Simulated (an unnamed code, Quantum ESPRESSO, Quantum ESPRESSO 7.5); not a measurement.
# Charging 1T-TaS2, 1 layer

How does the Fermi level of 1T-TaS2, 1 layer move as charge is added against a counter-electrode?

Method: plane-wave DFT, PBEsol, GBRV ultrasoft pseudopotentials (geometry by the unnamed code with PAW datasets; geometry under PBE), in Quantum ESPRESSO 7.5.

## 1. The starting structure

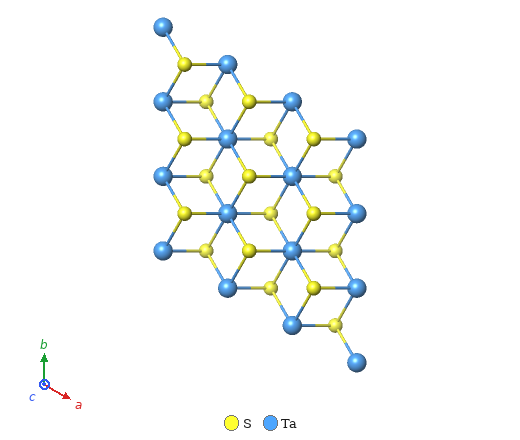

The starting structure, seen from above (sulfur yellow, tantalum blue). 3×3×1 cells are drawn. Some periodic images of atoms are drawn too.

The cell holds 3 atoms: 2 S and 1 Ta. Cell: a = 3.340 Å, b = 3.340 Å, c = 19.488 Å, α = 90.0°, β = 90.0°, γ = 120.0°. It derives from TaS2. Vacuum lies along c.

This run has no spin polarisation although its electron count is odd. A spin-polarised state was not tried and may lie lower.

## 2. Geometry from the unnamed code

The geometry comes first, from a plane-wave PAW code, so that the later runs on this slab share one structure.

Contents of input.yaml:

```yaml
crystal:
  lattice:
    - [3.34, 0.0, 0.0]
    - [-1.67, 2.8925248486, 0.0]
    - [0.0, 0.0, 19.4879602444]
  atoms:
    - { symbol: S, position: [0.6666666667, 0.3333333333, 0.4105098686] }
    - { symbol: Ta, position: [0.0, 0.0, 0.5] }
    - { symbol: S, position: [0.3333333333, 0.6666666667, 0.5894901314] }
kpoints:
  mp_grid: { grid: [12, 12, 1] }
hamiltonian:
  xc: pbe
scf:
  occupations: { method: fermi_dirac, width: 0.05 }
  convergence: { dr2_threshold: 1.0e-08 }
efield:
  axis: 3
  dipole_correction: true
  ramp_position: 0.97
  ramp_width: 0.04
relax:
  f_tol: 0.01
  cell: { fix: [c, alpha, beta] }
output:
  write_potential: true
  write_density: true
  volumetric_format: npy
```

Run with:

```console
$ dft run input.yaml --threads 4 --pin off --max-ram 8192MiB --backend cpu --events-out ev --progress --plain --runs-dir out
```

Numbers of over 12 decimals in the logs are rounded to 6 here.

What it wrote:

```text
Warning: relax.cell: scf.convergence.dr2_threshold = 1e-8 eV is looser than the 3e-10 eV advised for a relaxation that steers and ends on the stress (1e-10 eV for each atom of the cell: 3). What an SCF threshold leaves in a stress goes as its square root, and in the free energy as the threshold itself, and one threshold admits the most on a small cell: [figures from the program's tests cut] Set scf.convergence.dr2_threshold to 3e-10 eV or tighter. The threshold is an SCF's pass mark: one that does not reach it within its budget of iterations ends unconverged, or closes short of it on a stop that the run arms, and scf.convergence.dr2_threshold's page says what that costs each kind of run
Engine: dft, aarch64-unknown-linux-gnu
Pseudopotentials: kind: paw
Pseudopotential: S, paw, valence charge 6, recommended cutoff 420 eV (normal), S.paw
Pseudopotential: Ta, paw, valence charge 13, recommended cutoff 420 eV (normal), Ta.paw
Functional definition: PBE
  parameter kappa = 0.804
  parameter beta = 0.066725
  exchange = pbe_x(kappa = kappa, mu = beta*pi^2/3)
  correlation = pbe_c(beta = beta)
Crystal: 3 atoms, lattice volume = 188.274 Å³
Basis set: ecut = 420 eV, 3737 PW (Γ), exchange–correlation on 48×48×270 points (8 copies of the dense FFT grid, shifted against one another)
Bands: 17, of which v1, the nominal top of the filled ones, is band 13 counted from 1 (12 counted from 0)
Symmetry: 6 space group operations
k-points: 19 of 144 (time reversal used)
Non-local potential: S, projectors of the file, l = 0: 2, l = 1: 2, l = 2: 2
Non-local potential: Ta, projectors of the file, l = 0: 3, l = 1: 2, l = 2: 2, l = 3: 1
PAW form: soft (Blöchl's): semilocal exchange-correlation on the pseudo side does not see the compensation charge
PAW one-centre angular grid: S, 110 points (default); XC on 64 Gauss nodes
PAW one-centre angular grid: Ta, 590 points (default); XC on 64 Gauss nodes
Initial density: superposition of atomic densities (neutral atoms: chi_scale 0, normalization atom), corrected by the library's trained network
Initial wavefunctions: pseudopotential atomic-orbital guess
Functional: x = pbe(κ = 0.804, μ = 0.219515), c = pbe(β = 0.066725)
SCF iter   1: F=—  HF=-11738.960148 eV  |F-HF|=—  |Δ(HF+E_count)|=         —  Δρ=1.90e-3  dr2=1.55e-2  ethr=1.77e-3  p=0.000 e·Å  D=3.48e-4 V/Å  ΔV_dip=-0.01 eV  dr2_dipole=9.43e-7  V_vac-E_F(+/−)=5.46/5.47 eV  ⟨swp⟩=8.8  Hψ=2108  notcnv=0
efield: sawtooth ramp at fractional position 0.9700 (set: `efield.ramp_position`, or a place that a band, a saddle search or an elastic batch's reference lends), width 0.0400; the density the first Hamiltonian is built on has a dipole p = 0.000 e·Å; the dipole correction subtracts the counter field D = 3.48e-4 V/Å, which shifts the + side's vacuum level by -0.01 eV against the − side's; the planar-averaged density in the ramp window peaks in size at 3.9e-5 e/Å³
preconditioner: auto → LDOS  [metal: Δε(μ)=0.107 eV  Ē_g=7.992 eV  σ=0.050 eV  W_gap=0.45  n_scr=12 (ndim 8)  ℏωp=11.2 eV  f_vac=0.638  D(μ)=2.18/eV (n_scr^D=8)  β→1.0]
SCF iter   2: F=—  HF=-11738.963175 eV  |F-HF|=—  |Δ(HF+E_count)|=   3.03e-3  Δρ=1.16e-3  dr2=5.59e-3  ethr=6.19e-5  p=0.000 e·Å  D=2.24e-5 V/Å  ΔV_dip=-0.00 eV  dr2_dipole=9.97e-9  V_vac-E_F(+/−)=5.36/5.36 eV  ⟨swp⟩=2.6  Hψ=774  notcnv=0
SCF iter   3: F=—  HF=-11738.962667 eV  |F-HF|=—  |Δ(HF+E_count)|=   5.08e-4  Δρ=1.92e-4  dr2=6.63e-5  ethr=2.24e-5  p=0.000 e·Å  D=3.27e-5 V/Å  ΔV_dip=-0.00 eV  dr2_dipole=1.51e-8  V_vac-E_F(+/−)=5.35/5.35 eV  ⟨swp⟩=2.2  Hψ=448  notcnv=0
SCF iter   4: F=—  HF=-11738.962627 eV  |F-HF|=—  |Δ(HF+E_count)|=   3.99e-5  Δρ=3.82e-5  dr2=3.89e-6  ethr=2.65e-7  p=0.000 e·Å  D=2.31e-6 V/Å  ΔV_dip=-0.00 eV  dr2_dipole=3.56e-10  V_vac-E_F(+/−)=5.33/5.33 eV  ⟨swp⟩=2.4  Hψ=580  notcnv=0
SCF iter   5: F=—  HF=-11738.962596 eV  |F-HF|=—  |Δ(HF+E_count)|=   3.10e-5  Δρ=1.14e-5  dr2=2.48e-7  ethr=1.56e-8  p=-0.000 e·Å  D=-1.55e-6 V/Å  ΔV_dip=0.00 eV  dr2_dipole=3.11e-11  V_vac-E_F(+/−)=5.33/5.33 eV  ⟨swp⟩=2.0  Hψ=498  notcnv=0
SCF iter   6: F=—  HF=-11738.962596 eV  |F-HF|=—  |Δ(HF+E_count)|=   1.12e-7  Δρ=3.95e-6  dr2=3.71e-8  ethr=9.93e-10  p=-0.000 e·Å  D=-2.08e-6 V/Å  ΔV_dip=0.00 eV  dr2_dipole=6.96e-12  V_vac-E_F(+/−)=5.33/5.33 eV  ⟨swp⟩=2.4  Hψ=549  notcnv=0
SCF iter   7: F=-11738.962596 eV  HF=-11738.962596 eV  |F-HF|=6.64e-9  |Δ(HF+E_count)|=   1.37e-8  Δρ=1.14e-6  dr2=6.02e-9  ethr=4.00e-11  p=-0.000 e·Å  D=-2.52e-6 V/Å  ΔV_dip=0.00 eV  dr2_dipole=4.89e-13  V_vac-E_F(+/−)=5.33/5.33 eV  ⟨swp⟩=10.1  Hψ=2187  notcnv=0
SCF 1 converged in 7 iterations: F = -11738.962596 eV  dr2 = 6.02e-9
  greatest PAW one-centre occupation: 0.999 electrons in one spin orbital (limit 2), on the Ta atom at site 1 (counted from 0), in its partial waves of l = 0
relax step   1: F+E_penalty+E_count = -11738.96259597 eV  Δ(F+E_penalty+E_count) = +0.000e0 eV  max|allowed force component| = 2.494e0 eV/Å  Δτ_max = 0.0000 Å  P = -3.805 GPa  Ω = 188.274 Å³  fix = [c, alpha, beta]  reactions: c -7.403 GPa  (7 SCF iters, accepted)
Crystal: 3 atoms, lattice volume = 187.660 Å³
Basis set: ecut = 420 eV, 3713 PW (Γ), exchange–correlation on 48×48×270 points (8 copies of the dense FFT grid, shifted against one another)
Initial density: handed on by an earlier stage of this run
Initial wavefunctions: those handed on with the density
iter 1 solved again at ethr=1.08e-3 eV; its pass at ethr=3.10e-3 eV (dr2=2.70e-1 eV) is discarded
SCF iter   1: F=—  HF=-11739.540831 eV  |F-HF|=—  |Δ(HF+E_count)|=         —  Δρ=7.60e-3  dr2=3.23e-1  ethr=1.08e-3  p=-0.000 e·Å  D=-2.51e-6 V/Å  ΔV_dip=0.00 eV  dr2_dipole=6.56e-14  V_vac-E_F(+/−)=5.32/5.32 eV  ⟨swp⟩=1.0  Hψ=2490  notcnv=0
efield: sawtooth ramp at fractional position 0.9700 (set: `efield.ramp_position`, or a place that a band, a saddle search or an elastic batch's reference lends), width 0.0400; the density the first Hamiltonian is built on has a dipole p = -0.000 e·Å; the dipole correction subtracts the counter field D = -2.51e-6 V/Å, which shifts the + side's vacuum level by +0.00 eV against the − side's; the planar-averaged density in the ramp window peaks in size at 2.8e-6 e/Å³
preconditioner: auto → LDOS  [metal: Δε(μ)=0.073 eV  Ē_g=8.624 eV  σ=0.050 eV  W_gap=0.33  n_scr=12 (ndim 8)  ℏωp=11.2 eV  f_vac=0.662  D(μ)=1.56/eV (n_scr^D=6)  β→1.0]
[...]
SCF iter   2: F=—  HF=-11739.500012 eV  |F-HF|=—  |Δ(HF+E_count)|=   1.59e-3  Δρ=8.45e-4  dr2=3.26e-3  ethr=5.14e-5  p=-0.000 e·Å  D=-8.86e-6 V/Å  ΔV_dip=0.00 eV  dr2_dipole=2.77e-11  V_vac-E_F(+/−)=5.07/5.07 eV  ⟨swp⟩=2.0  Hψ=530  notcnv=0
SCF iter   3: F=—  HF=-11739.499383 eV  |F-HF|=—  |Δ(HF+E_count)|=   6.29e-4  Δρ=2.01e-4  dr2=1.44e-4  ethr=1.31e-5  p=-0.000 e·Å  D=-2.34e-6 V/Å  ΔV_dip=0.00 eV  dr2_dipole=1.93e-11  V_vac-E_F(+/−)=5.03/5.03 eV  ⟨swp⟩=2.0  Hψ=469  notcnv=0
SCF iter   4: F=—  HF=-11739.499367 eV  |F-HF|=—  |Δ(HF+E_count)|=   1.57e-5  Δρ=5.58e-5  dr2=1.07e-5  ethr=5.76e-7  p=-0.000 e·Å  D=-2.84e-6 V/Å  ΔV_dip=0.00 eV  dr2_dipole=4.29e-13  V_vac-E_F(+/−)=5.04/5.04 eV  ⟨swp⟩=2.1  Hψ=471  notcnv=0
SCF iter   5: F=—  HF=-11739.499365 eV  |F-HF|=—  |Δ(HF+E_count)|=   1.53e-6  Δρ=1.41e-5  dr2=3.73e-7  ethr=4.28e-8  p=-0.000 e·Å  D=-2.47e-6 V/Å  ΔV_dip=0.00 eV  dr2_dipole=4.98e-13  V_vac-E_F(+/−)=5.04/5.04 eV  ⟨swp⟩=2.3  Hψ=472  notcnv=0
SCF iter   6: F=—  HF=-11739.499330 eV  |F-HF|=—  |Δ(HF+E_count)|=   3.50e-5  Δρ=2.79e-6  dr2=8.85e-9  ethr=4.00e-11  p=-0.000 e·Å  D=-2.79e-6 V/Å  ΔV_dip=0.00 eV  dr2_dipole=1.00e-13  V_vac-E_F(+/−)=5.05/5.05 eV  ⟨swp⟩=9.4  Hψ=2651  notcnv=0
SCF iter   7: F=-11739.499330 eV  HF=-11739.499330 eV  |F-HF|=2.21e-9  |Δ(HF+E_count)|=   7.41e-8  Δρ=3.14e-7  dr2=1.59e-10  ethr=3.54e-11  p=-0.000 e·Å  D=-2.55e-6 V/Å  ΔV_dip=0.00 eV  dr2_dipole=4.78e-14  V_vac-E_F(+/−)=5.05/5.04 eV  ⟨swp⟩=6.9  Hψ=2128  notcnv=0
SCF 3 converged in 7 iterations: F = -11739.499330 eV  dr2 = 1.59e-10
relax step   3: F+E_penalty+E_count = -11739.49933034 eV  Δ(F+E_penalty+E_count) = -1.404e-2 eV  max|allowed force component| = 5.285e-2 eV/Å  Δτ_max = 0.0123 Å  P = -0.159 GPa  Ω = 193.582 Å³  energy of the carried Pulay correction = -2.230e-4 eV  fix = [c, alpha, beta]  reactions: c -0.136 GPa  (7 SCF iters, accepted)
[...]
relax step   4: F+E_penalty+E_count = -11739.49976734 eV  Δ(F+E_penalty+E_count) = -4.370e-4 eV  max|allowed force component| = 3.890e-3 eV/Å  Δτ_max = 0.0013 Å  P = +0.000 GPa  Ω = 192.947 Å³  energy of the carried Pulay correction = -1.966e-4 eV  fix = [c, alpha, beta]  reactions: c +0.008 GPa  (5 SCF iters, accepted)
Initial wavefunctions: pseudopotential atomic-orbital guess (no wavefunctions were taken with the density)
iter 1 solved again at ethr=2.30e-7 eV; its pass at ethr=3.10e-3 eV (dr2=5.76e-5 eV) is discarded
SCF iter   1: F=—  HF=-11739.499050 eV  |F-HF|=—  |Δ(HF+E_count)|=         —  Δρ=8.73e-5  dr2=3.67e-7  ethr=2.30e-7  p=-0.000 e·Å  D=-2.70e-6 V/Å  ΔV_dip=0.00 eV  dr2_dipole=1.59e-14  V_vac-E_F(+/−)=5.04/5.04 eV  ⟨swp⟩=4.1  Hψ=3262  notcnv=0
efield: sawtooth ramp at fractional position 0.9700 (set: `efield.ramp_position`, or a place that a band, a saddle search or an elastic batch's reference lends), width 0.0400; the density the first Hamiltonian is built on has a dipole p = -0.000 e·Å; the dipole correction subtracts the counter field D = -2.70e-6 V/Å, which shifts the + side's vacuum level by +0.00 eV against the − side's; the planar-averaged density in the ramp window peaks in size at 2.6e-6 e/Å³
preconditioner: auto → LDOS  [metal: Δε(μ)=0.066 eV  Ē_g=8.614 eV  σ=0.050 eV  W_gap=0.29  n_scr=12 (ndim 8)  ℏωp=11.0 eV  f_vac=0.661  D(μ)=1.70/eV (n_scr^D=6)  β→1.0]
SCF iter   2: F=—  HF=-11739.500009 eV  |F-HF|=—  |Δ(HF+E_count)|=   9.58e-4  Δρ=1.78e-6  dr2=1.12e-8  ethr=1.47e-9  p=-0.000 e·Å  D=-2.56e-6 V/Å  ΔV_dip=0.00 eV  dr2_dipole=7.59e-14  V_vac-E_F(+/−)=5.04/5.04 eV  ⟨swp⟩=3.7  Hψ=733  notcnv=0
SCF iter   3: F=-11739.500009 eV  HF=-11739.500009 eV  |F-HF|=1.36e-8  |Δ(HF+E_count)|=   6.26e-9  Δρ=1.11e-6  dr2=4.34e-9  ethr=4.00e-11  p=-0.000 e·Å  D=-2.74e-6 V/Å  ΔV_dip=0.00 eV  dr2_dipole=5.71e-14  V_vac-E_F(+/−)=5.04/5.04 eV  ⟨swp⟩=13.7  Hψ=2691  notcnv=0
SCF 5 converged in 3 iterations: F = -11739.500009 eV  dr2 = 4.34e-9
relax step   5: F+E_penalty+E_count = -11739.50000877 eV  Δ(F+E_penalty+E_count) = -2.414e-4 eV  max|allowed force component| = 3.807e-3 eV/Å  Δτ_max = 0.0000 Å  P = +0.003 GPa  Ω = 192.947 Å³  fix = [c, alpha, beta]  reactions: c +0.010 GPa  stress off target by 6.48e-4 GPa on what of the cell is left free  SCF on the basis re-selected at this cell (its energy is not comparable with the rows above)  (3 SCF iters)
basis re-selected at this cell: Δ(F+E_penalty+E_count) = -2.414e-4 eV, ΔP = +0.002 GPa vs the last step (what re-selecting the basis moved, of the pressure what is left beyond the Pulay correction that the steps carried, after the strain that the cell walked since its last selection, with what the two solves' SCF thresholds leave and, on support functions, any second-order correction that the steps lacked; it is no m [...]
WARN: The input density's exchange-correlation potential varies sharply where the density is thin. Do not read a vacuum level from v_tot or v_xc, or from such a field of the output density. On a cell that repeats whose density bears no net charge and no dipole along the vacuum's axis use v_es (v_loc + v_h of the components); under efield.dipole_correction with no amplitude use v_es + v_field, which holds any external [...]
SCF converged after 3 iterations
Free energy (F): -11739.500009 eV
Harris-Foulkes:  -11739.500009 eV  (|F-HF|=1.36e-8)
Internal energy: -11739.486289 eV  (E = F + TS)
E sigma→0 (E₀):  -11739.493149 eV
Entropy (-TS):   -0.013720 eV (-4.573 meV/atom)
Fermi energy:    -0.374161 eV
Dipole field:    D = -0.000002 V/Å  (p = -0.000003 e·Å, saw-weighted, corrected)
Work function:   Φ+ = 5.0402 eV   Φ− = 5.0402 eV
Levels:          The Fermi level and band energies are counted from a zero that moves with the ramp; work functions are not
--- Per-component energies (eV) ---
  E_band       = -460.949638
  E_kinetic    = 578.685509
  E_local      = -12519.186822  (includes V_loc(G=0)·N_el)
  E_nonlocal   = 70.898856
  E_hartree    = 5955.098564
  E_xc         = -412.627713
  E_vxc        = -378.801633  (∫ρ·V_xc dr)
  E_paw        = -9597.037632  (= ΣΔE_a)
  E_vpaw       = -122.739330  (= ΣTr[D̂ρ^β])
  E_aug_tail   = 0.000147  (compensation charges beyond the density's cutoff)
  E_efield     = 0.000000  (sawtooth field / dipole correction)
  E_vefield    = 0.000012  (∫n·V_field dr)
  E_ewald      = 4184.682801
  E_smearing   = -0.013720  (= −TS)
  E_closure    = -0.000000  (closes the sum)
  Σ components = -11739.500009   (vs F -11739.500009, Δ=0.00e0)
--- Forces (eV/Å), atoms counted from 1 ---
  atom   1  S      0.00000000    -0.00000000    -0.00380724
  atom   2  Ta     0.00000000     0.00000000     0.00000016
  atom   3  S      0.00000000     0.00000000     0.00380646
  max |Σ_I F_I| component: 6.15e-7 eV/Å
--- Stress (GPa, compression-positive) ---
       -0.000648       0.000000       0.000000
        0.000000      -0.000648       0.000000
        0.000000       0.000000       0.009721
  P = ⅓ Tr σ = 0.0028 GPa (0.028 kbar)
--- Band table (eV; the first three rows and the last of 19) ---
  k-point 0: bands = [... 9 lower, -3.0099, -1.2032, -1.2032, -0.3049, -0.3049, 0.0211, 3.5428, 3.5428]
  k-point 1: bands = [... 9 lower, -2.7480, -1.9829, -1.5939, -0.2570, 0.1136, 0.3108, 3.2022, 3.5096]
  k-point 2: bands = [... 9 lower, -3.2735, -2.4504, -2.1117, -0.5086, 0.7084, 0.7876, 2.8510, 3.5012]
  k-point 18: bands = [... 9 lower, -3.9972, -3.9972, -3.8295, 0.9270, 1.2160, 1.2160, 3.9138, 3.9138]
--- Relaxed structure (4 steps of the walk, 4 accepted, 1 SCFs on fresh bases) ---
  F+E_penalty+E_count = -11739.50000877 eV   max|allowed force component| = 3.807e-3 eV/Å   (the final SCF, on the basis selected at the relaxed cell)
  cell:  # Å, volume = 192.9468 Å³
    - [3.381196, 0.0, 0]
    - [-1.690598, 2.928201, 0]
    - [0, 0, 19.4879602444]
  atoms:
    - { symbol: S, position: [0.666667, 0.333333, 0.421467] }
    - { symbol: Ta, position: [0, 0.0, 0.500000] }
    - { symbol: S, position: [0.333333, 0.666667, 0.578533] }
```

Run time: 7.9 s. Hardware: 4 threads of Arm Neoverse V1, shared host; peak memory 0.46 GiB.

Step by step:

```tsv
step	energy less that of the first step (eV)	largest force component (eV/Å)	pressure (GPa)	volume (Å³)
1	0.0000	2.4940	-3.81	188.27
2	-0.5227	0.1066	0.77	187.66
3	-0.5367	0.0528	-0.16	193.58
4	-0.5372	0.0039	0.00	192.95
5*	-0.5374	0.0038	0.00	192.95
```

Relaxation steps marked * repeat the geometry before them on a plane-wave basis chosen anew for their cell, so energy and pressure can jump there.

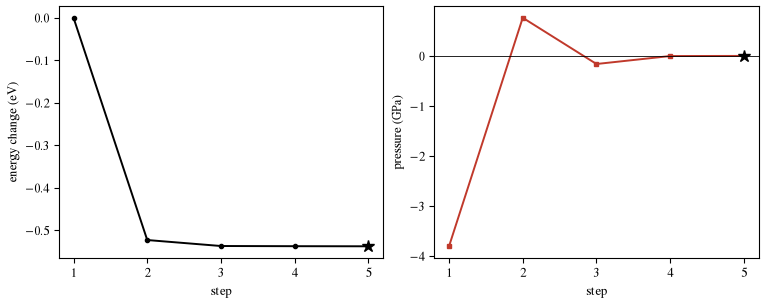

Energy and pressure along the relaxation. Stars mark steps on a basis chosen anew.

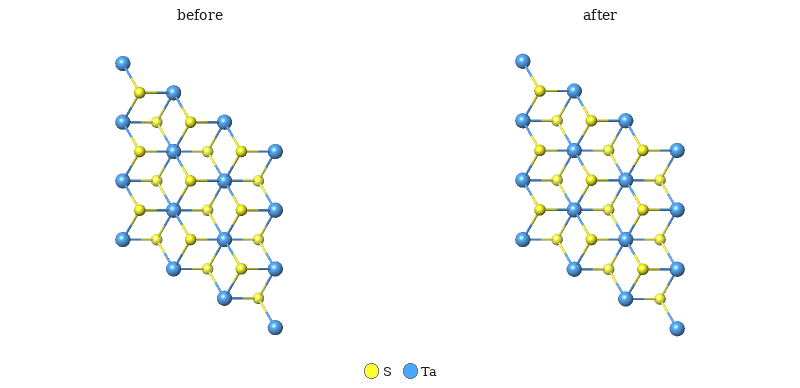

Before and after, at one scale.

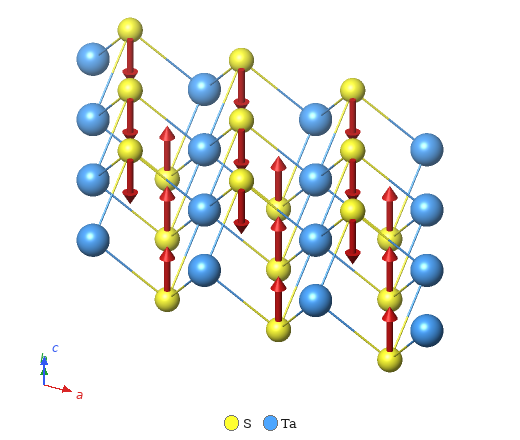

Displacements in the relaxation, exaggerated, measured against the changing cell; the longest in the cell stands for 0.21 Å. 3×3×1 cells are drawn. Some periodic images of atoms are drawn too.

```tsv
cell as run	before	after	change
a (Å)	3.340	3.381	+1.2 %
b (Å)	3.340	3.381	+1.2 %
```

The atoms that moved most (Å, along periodic axes as changes of fractional coordinates times the final cell, across vacuum about the mean position):

```tsv
atom	dx	dy	dz	length
S3	0.000	0.000	-0.214	0.214
S1	0.000	0.000	0.214	0.214
```

Final coordinates:

```cif
data_structure
_symmetry_space_group_name_H-M 'P 1'
_symmetry_Int_Tables_number 1
_cell_length_a 3.3812
_cell_length_b 3.3812
_cell_length_c 19.4880
_cell_angle_alpha 90.000
_cell_angle_beta 90.000
_cell_angle_gamma 120.000
_cell_volume 192.95
loop_
_atom_site_label
_atom_site_type_symbol
_atom_site_fract_x
_atom_site_fract_y
_atom_site_fract_z
_atom_site_occupancy
S1 S 0.66667 0.33333 0.42147 1
Ta2 Ta 0.00000 0.00000 0.50000 1
S3 S 0.33333 0.66667 0.57853 1
```

This step gave:

```
free energy                     : -11739.5000 eV
energy at zero smearing         : -11739.4931 eV
smearing term TS                : 0.01372 eV
Fermi energy                    : -0.3742 eV
symmetry operations             : 6
work function of the upper face : 5.040 eV
work function of the lower face : 5.040 eV
dipole along the normal         : -2.57e-6 e·Å
```

(Part 1 of 4 ends here.)

[Logs are printed without paths, hosts, clocks, repeated set-up lines and the standing remarks that a program may print on its own settings, such as how far it seeks lower states.]

[Hosts, paths, dates, database ids (printed as entryN), source tags and the programs' standing remarks are cut or masked in the printed files.]

[Maps of the electrostatic potential energy from the unnamed code leave out the sawtooth potential of an applied field or a dipole correction, so their vacuum need not be flat; planar profiles and work functions include it.]
